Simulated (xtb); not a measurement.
**Si2H4BrF (SMILES F[SiH]([SiH3])Br) at GFN1-xTB**

Aim: a structure relaxation of Si2H4BrF. 

The calculation is run with xtb 6.7.1.

7 further runs of the same task are left out: 6 that didn't finish, 1 set aside as unsound or not needed.

## Step 1: The structure to begin with

Si2H4BrF has 8 atoms, charge 0, and is taken as a singlet. As SMILES, `F[SiH]([SiH3])Br`. The shape is that of a GFN2-xTB optimisation. The run starts from this shape.

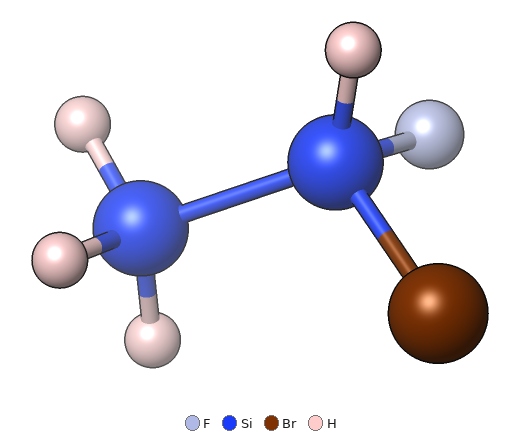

Viewed from a chosen angle; fluorine light blue, silicon blue, bromine brown, hydrogen pink.

## Step 2: A geometry optimisation at GFN1-xTB

File start.xyz:

```xyz
8
start
F     -1.34641000     1.73445000     0.21260000
Si    -0.31711000     0.81072000    -0.61425000
Si     0.54107000    -0.82424000     0.76628000
Br    -1.59876000    -0.01020000    -2.23569000
H      0.50108000     1.80033000    -1.29548000
H      1.33113000    -0.18603000     1.81990000
H      1.40886000    -1.69594000    -0.02624000
H     -0.51984000    -1.62908000     1.37288000
```

Launch:

```bash
$ xtb start.xyz --opt vtight --chrg 0 --gfn 1 -P 1 | tee run.log
```

Log:

```text
* xtb version 6.7.1
   ID    Z sym.   atoms
    1    9 F      1
    2   14 Si     2, 3
    3   35 Br     4
    4    1 H      5-8

           -------------------------------------------------
          |                Calculation Setup                |
           -------------------------------------------------

          program call               : xtb start.xyz --opt vtight --chrg 0 --gfn 1 -P 1
          coordinate file            : start.xyz
          omp threads                :                     1

           -------------------------------------------------
          |                 G F N 1 - x T B                 |
           -------------------------------------------------

      * Hamiltonian:
        H0-scaling (s, p, d)           1.850000    2.250000    2.000000
        zeta-weighting                 0.000000
      * Dispersion:
        s8                             2.400000
        a1                             0.630000
        a2                             5.000000
        s9                             0.000000
      * Repulsion:
        kExp                           1.500000
        rExp                           1.000000
      * Coulomb:
        alpha                          2.000000
        third order                    atomic
        anisotropic                    false
      * Halogen bond correction:
        rad-scale                      1.300000
        damping                        0.440000

          ...................................................
          :                      SETUP                      :
          :.................................................:
          :  # basis functions                  42          :
          :  # atomic orbitals                  39          :
          :  # shells                           19          :
          :  # electrons                        26          :
          :  # halogen bonds                     0          :
          :  max. iterations                   250          :
          :  Hamiltonian                  GFN1-xTB          :
          :  restarted?                      false          :
          :  GBSA solvation                  false          :
          :  PC potential                    false          :
          :  electronic temp.          300.0000000     K    :
          :  accuracy                    1.0000000          :
          :  -> integral cutoff          0.2500000E+02      :
          :  -> integral neglect         0.1000000E-07      :
          :  -> SCF convergence          0.1000000E-05 Eh   :
          :  -> wf. convergence          0.2000000E-04 e    :
          :  Broyden damping             0.4000000          :
          :  net charge                          0          :
          :  unpaired electrons                  0          :
          ...................................................

 iter      E             dE          RMSdq      gap      omega  full diag
   1    -15.0284168 -0.150284E+02  0.598E+00    3.77       0.0  T
   2    -15.0658973 -0.374805E-01  0.340E+00    4.57       1.0  T
   3    -15.0537709  0.121265E-01  0.214E+00    4.01       1.0  T
[... 7 lines of this table left out ...]
  11    -15.0942733 -0.660503E-10  0.827E-06    4.35    4274.8  T

   *** convergence criteria satisfied after 11 iterations ***

         #    Occupation            Energy/Eh            Energy/eV
      -------------------------------------------------------------
         1        2.0000           -0.8349731             -22.7208
       ...           ...                  ...                  ...
         7        2.0000           -0.5237638             -14.2523
         8        2.0000           -0.4835454             -13.1579
         9        2.0000           -0.4832875             -13.1509
[... 8 lines of this table left out ...]
        18                         -0.1738148              -4.7297
       ...                                ...                  ...
        39                          1.5701900              42.7270
      -------------------------------------------------------------
                  HL-Gap            0.1600321 Eh            4.3547 eV
             Fermi-level           -0.3368176 Eh           -9.1653 eV

 SCC (total)                   0 d,  0 h,  0 min,  0.019 sec
 SCC setup                      ...        0 min,  0.000 sec (  0.721%)
 Dispersion                     ...        0 min,  0.000 sec (  0.285%)
 classical contributions        ...        0 min,  0.000 sec (  0.117%)
 integral evaluation            ...        0 min,  0.005 sec ( 25.332%)
 iterations                     ...        0 min,  0.006 sec ( 32.368%)
 molecular gradient             ...        0 min,  0.007 sec ( 39.498%)
 printout                       ...        0 min,  0.000 sec (  1.586%)

[... 3 lines left out ...]
         :: total energy             -15.021815030103 Eh    ::
[... 38 lines left out ...]
          :   energy convergence         0.1000000E-06 Eh   :
          :   grad. convergence          0.2000000E-03 Eh/α :
[... 26 lines left out ...]
 * total energy  :   -15.0218150 Eh     change       -0.9379164E-12 Eh
[... 16 lines left out ...]
 * total energy  :   -15.0233897 Eh     change       -0.1574661E-02 Eh
[... 16 lines left out ...]
 * total energy  :   -15.0252622 Eh     change       -0.1872556E-02 Eh
[... 16 lines left out ...]
 * total energy  :   -15.0253479 Eh     change       -0.8569993E-04 Eh
[... 16 lines left out ...]
 * total energy  :   -15.0254227 Eh     change       -0.7478890E-04 Eh
[... 18 lines left out ...]
 * total energy  :   -15.0254388 Eh     change       -0.1610213E-04 Eh
[... 18 lines left out ...]
 * total energy  :   -15.0254499 Eh     change       -0.1102855E-04 Eh
[... 17 lines left out ...]
 * total energy  :   -15.0254524 Eh     change       -0.2488683E-05 Eh
[... 17 lines left out ...]
 * total energy  :   -15.0254537 Eh     change       -0.1337770E-05 Eh
[... 17 lines left out ...]
 * total energy  :   -15.0254545 Eh     change       -0.7982285E-06 Eh
[... 16 lines left out ...]
 * total energy  :   -15.0254547 Eh     change       -0.1838125E-06 Eh
[... 16 lines left out ...]
 * total energy  :   -15.0254548 Eh     change       -0.1021731E-06 Eh
[... 14 lines left out ...]
 * total energy  :   -15.0254548 Eh     change       -0.5229698E-08 Eh
[... 4 lines left out ...]
   *** GEOMETRY OPTIMIZATION CONVERGED AFTER 13 ITERATIONS ***
[... 2 lines left out ...]
 total energy gain   :        -0.0036398 Eh       -2.2840 kcal/mol
[... 15 lines left out ...]
 final structure:
[... 31 lines left out ...]
          |                Final Singlepoint                |
[... 19 lines left out ...]
          :  -> SCF convergence          0.1000000E-05 Eh   :
          :  -> wf. convergence          0.2000000E-04 e    :
[... 5 lines left out ...]
 iter      E             dE          RMSdq      gap      omega  full diag
   1    -15.0943772 -0.150944E+02  0.213E-05    4.45       0.0  T
   2    -15.0943772 -0.162714E-11  0.198E-05    4.45    1787.0  T
   3    -15.0943772 -0.273026E-11  0.919E-06    4.45    3847.0  T

   *** convergence criteria satisfied after 3 iterations ***

         #    Occupation            Energy/Eh            Energy/eV
      -------------------------------------------------------------
         1        2.0000           -0.8432277             -22.9454
       ...           ...                  ...                  ...
         7        2.0000           -0.5296097             -14.4114
         8        2.0000           -0.4774894             -12.9931
         9        2.0000           -0.4762724             -12.9600
[... 8 lines of this table left out ...]
        18                         -0.1737619              -4.7283
       ...                                ...                  ...
        39                          1.5439226              42.0123
      -------------------------------------------------------------
                  HL-Gap            0.1637119 Eh            4.4548 eV
             Fermi-level           -0.3382120 Eh           -9.2032 eV

 SCC (total)                   0 d,  0 h,  0 min,  0.010 sec
 SCC setup                      ...        0 min,  0.000 sec (  0.659%)
 Dispersion                     ...        0 min,  0.000 sec (  0.311%)
 classical contributions        ...        0 min,  0.000 sec (  0.097%)
 integral evaluation            ...        0 min,  0.003 sec ( 32.367%)
 iterations                     ...        0 min,  0.001 sec ( 11.461%)
 molecular gradient             ...        0 min,  0.006 sec ( 53.480%)
 printout                       ...        0 min,  0.000 sec (  1.549%)

         :::::::::::::::::::::::::::::::::::::::::::::::::::::
         ::                     SUMMARY                     ::
         :::::::::::::::::::::::::::::::::::::::::::::::::::::
         :: total energy             -15.025454783448 Eh    ::
         :: gradient norm              0.000042226455 Eh/a0 ::
         :: HOMO-LUMO gap              4.454828260202 eV    ::
         ::.................................................::
         :: SCC energy               -15.094377167707 Eh    ::
         :: -> electrostatic           0.017725176366 Eh    ::
         :: repulsion energy           0.071849238709 Eh    ::
         :: dispersion energy         -0.002926854450 Eh    ::
         :: halogen bond corr.         0.000000000000 Eh    ::
         :: add. restraining           0.000000000000 Eh    ::
         :: total charge               0.000000000000 e     ::
         :::::::::::::::::::::::::::::::::::::::::::::::::::::

           -------------------------------------------------
          |                Property Printout                |
           -------------------------------------------------

    * Orbital Energies and Occupations

         #    Occupation            Energy/Eh            Energy/eV
      -------------------------------------------------------------
         1        2.0000           -0.8432277             -22.9454
         2        2.0000           -0.7176042             -19.5270
         3        2.0000           -0.6480049             -17.6331
[... 20 lines of this table left out ...]
        24                         -0.0678426              -1.8461
       ...                                ...                  ...
        39                          1.5439226              42.0123
      -------------------------------------------------------------
                  HL-Gap            0.1637119 Eh            4.4548 eV
             Fermi-level           -0.3382120 Eh           -9.2032 eV

  Mulliken/CM5 charges         n(s)   n(p)   n(d)
     1F    -0.23438 -0.21409   1.763  5.471  0.000
     2Si    0.37839  0.21134   1.202  1.533  0.886
     3Si    0.20184 -0.05200   1.346  2.034  0.418
[... 4 lines of this table left out ...]
     8H    -0.07006  0.01486   1.070  0.000  0.000

Wiberg/Mayer (AO) data.
largest (>0.10) Wiberg bond orders for each atom

 ---------------------------------------------------------------------------
     #   Z sym  total        # sym  WBO       # sym  WBO       # sym  WBO
 ---------------------------------------------------------------------------
     1   9 F    1.322 --     2 Si   1.264
     2  14 Si   4.565 --     4 Br   1.325     1 F    1.264     3 Si   0.955
                             5 H    0.905
     3  14 Si   3.884 --     2 Si   0.955     7 H    0.923     6 H    0.922
                             8 H    0.916
     4  35 Br   1.453 --     2 Si   1.325
     5   1 H    0.994 --     2 Si   0.905
     6   1 H    0.988 --     3 Si   0.922
     7   1 H    0.987 --     3 Si   0.923
     8   1 H    0.988 --     3 Si   0.916
 ---------------------------------------------------------------------------

Topologies differ in total number of bonds
Writing topology from bond orders to xtbtopo.mol

 dipole moment from electron density (au)
     X       Y       Z
   0.5594   0.2066   0.0354  total (Debye):    1.518

           -------------------------------------------------
          |                Geometry Summary                 |
           -------------------------------------------------

      molecular mass/u    :      159.1046914
   center of mass at/Å    :       -0.9127914       0.1726049      -1.0758743
  moments of inertia/u·Å² :        0.1358163E+03   0.3621946E+03   0.4669603E+03
rotational constants/cm⁻¹ :        0.1241208E+00   0.4654303E-01   0.3610078E-01

 * 7 selected distances

     #   Z          #   Z                                           value/Å
     1   9 F        2  14 Si                                      1.5964342
     2  14 Si       3  14 Si                                      2.3321191 (max)
     2  14 Si       4  35 Br                                      2.2533392
     2  14 Si       5   1 H                                       1.4534764 (min)
     3  14 Si       6   1 H                                       1.4637448
     3  14 Si       7   1 H                                       1.4642784
     3  14 Si       8   1 H                                       1.4646153

 * 4 distinct bonds (by element types)

   Z      Z             #   av. dist./Å        max./Å        min./Å
   1 H   14 Si          4     1.4615287     1.4646153     1.4534764
   9 F   14 Si          1     1.5964342     1.5964342     1.5964342
  14 Si  14 Si          1     2.3321191     2.3321191     2.3321191
  14 Si  35 Br          1     2.2533392     2.2533392     2.2533392

optimized geometry written to: xtbopt.xyz

           -------------------------------------------------
          | TOTAL ENERGY              -15.025454783448 Eh   |
          | GRADIENT NORM               0.000042226455 Eh/α |
          | HOMO-LUMO GAP               4.454828260202 eV   |
           -------------------------------------------------

------------------------------------------------------------------------
------------------------------------------------------------------------
 total:
 * wall-time:     0 d,  0 h,  0 min,  0.226 sec
 *  cpu-time:     0 d,  0 h,  0 min,  0.221 sec
 * ratio c/w:     0.977 speedup
 SCF:
 * wall-time:     0 d,  0 h,  0 min,  0.019 sec
 *  cpu-time:     0 d,  0 h,  0 min,  0.018 sec
 * ratio c/w:     0.976 speedup
 ANC optimizer:
 * wall-time:     0 d,  0 h,  0 min,  0.196 sec
 *  cpu-time:     0 d,  0 h,  0 min,  0.192 sec
 * ratio c/w:     0.977 speedup
```

Standard error:

```text
normal termination of xtb
```

It also wrote xtbopt.xyz:

```text
8
 energy: -15.025454783448 gnorm: 0.000042226455 xtb: 6.7.1
F           -1.35695377548307        1.81069881031566        0.21109342104027
Si          -0.37051330923758        0.88160292337232       -0.63289566880687
Si           0.54108260016211       -0.77338071702664        0.73414512877437
Br          -1.58989601479110       -0.10195066151770       -2.25254531099075
H            0.49373331599277        1.84743976801895       -1.29079402378688
H            1.36190577145114       -0.32182067522064        1.85881896619681
H            1.40205123654623       -1.72019329434624        0.02253450058864
H           -0.48138982464051       -1.62238615359571        1.34964298698440
```

It took 0.26 s on 1 thread of Intel Xeon at 2.70GHz, shared host.

The path in brief:

```
step  energy from the first frame kept (eV)
   0                                 0.0000
   1                                -0.0428
   2                                -0.0938
   3                                -0.0961
   4                                -0.0982
   5                                -0.0986
   6                                -0.0989
   7                                -0.0990
   8                                -0.0990
   9                                -0.0990
  10                                -0.0990
  11                                -0.0990
  12                                -0.0990
```

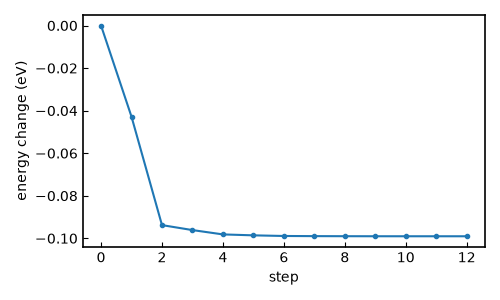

Energy along the run.

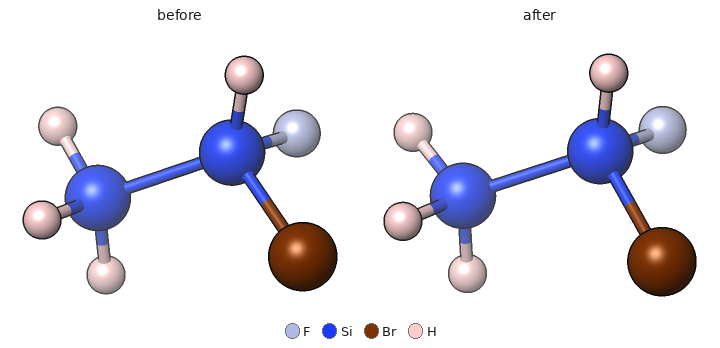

Before and after, at one scale.

After the run. Bond lengths: F1–Si2 1.596 Å, Si2–Si3 2.332 Å, Si2–Br4 2.253 Å, Si2–H5 1.453 Å, Si3–H6 1.464 Å, Si3–H7 1.464 Å, Si3–H8 1.465 Å. Some angles: F1–Si2–Si3 110.2°, F1–Si2–Br4 107.4°, Si3–Si2–Br4 108.9°, F1–Si2–H5 102.7°, Si3–Si2–H5 120.3°, Br4–Si2–H5 106.6°, Si2–Si3–H6 116.8°, Si2–Si3–H7 113.8°, Si2–Si3–H8 112.6°, H6–Si3–H7 104.1°.

## Step 3: What came out

At GFN1-xTB:

| quantity | value |
| --- | --- |
| total energy at the end | -15.02545 Eh |
| dipole moment | 1.52 D |
| HOMO energy | -11.43 eV |
| LUMO energy | -6.98 eV |
| HOMO–LUMO gap | 4.45 eV |
| dispersion energy | -7.68 kJ/mol |

What this shows: At the final geometry: Bond lengths: F1–Si2 1.596 Å, Si2–Si3 2.332 Å, Si2–Br4 2.253 Å, Si2–H5 1.453 Å, Si3–H6 1.464 Å, Si3–H7 1.464 Å, Si3–H8 1.465 Å. Some angles: F1–Si2–Si3 110.2°, F1–Si2–Br4 107.4°, Si3–Si2–Br4 108.9°, F1–Si2–H5 102.7°, Si3–Si2–H5 120.3°, Br4–Si2–H5 106.6°, Si2–Si3–H6 116.8°, Si2–Si3–H7 113.8°, Si2–Si3–H8 112.6°, H6–Si3–H7 104.1°. The optimisation took 13 steps and changed the energy by -0.099 eV. Mulliken charges run from -0.23 on F1 to +0.38 on Si2.
